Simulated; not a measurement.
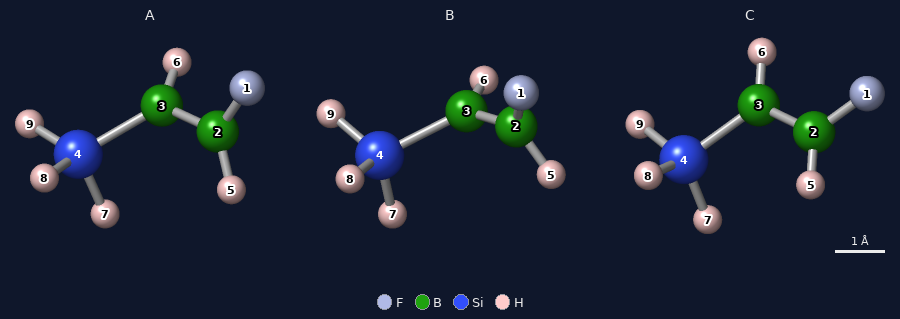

3 geometries from one relaxation of B₂SiH₅F (coarse preliminary run), in shuffled order. A ball-and-stick model, seen at a tilt.

The start comes from a force field.

Method: RKS PBE-D4/def2-SVP. (force threshold 0.03 eV/Å; at most 200 steps)

Order the frames from highest to lowest energy.

C, A, B. They are steps 0, 4, 14, at +0.743 eV, +0.193 eV relative to the last. Over 14 geometry steps the energy falls by 0.743 eV. Largest force component: 2.7 eV/Å at the start, 0.024 eV/Å at the end. F1 moves most after the best rigid fit: 1.27 Å. Largest moves by element: F 1.27 Å, H 0.99 Å, B 0.24 Å, Si 0.13 Å. Some distances before and after: B3–Si4 1.946 → 2.023 Å, F1–B2 1.408 → 1.337 Å, Si4–H8 1.435 → 1.506 Å, B2–H5 1.189 → 1.234 Å. Bond angles that change, for instance: Si4–B3–H6 120.9° → 115.0°, F1–B2–B3 121.3° → 127.2°, B3–B2–H5 121.5° → 116.7°. Among other motions, groups turn about B2–B3 by about 90°, B3–Si4 by about 40°. The run took 20 s on 2 threads of Arm Neoverse V1, with other jobs on the host.
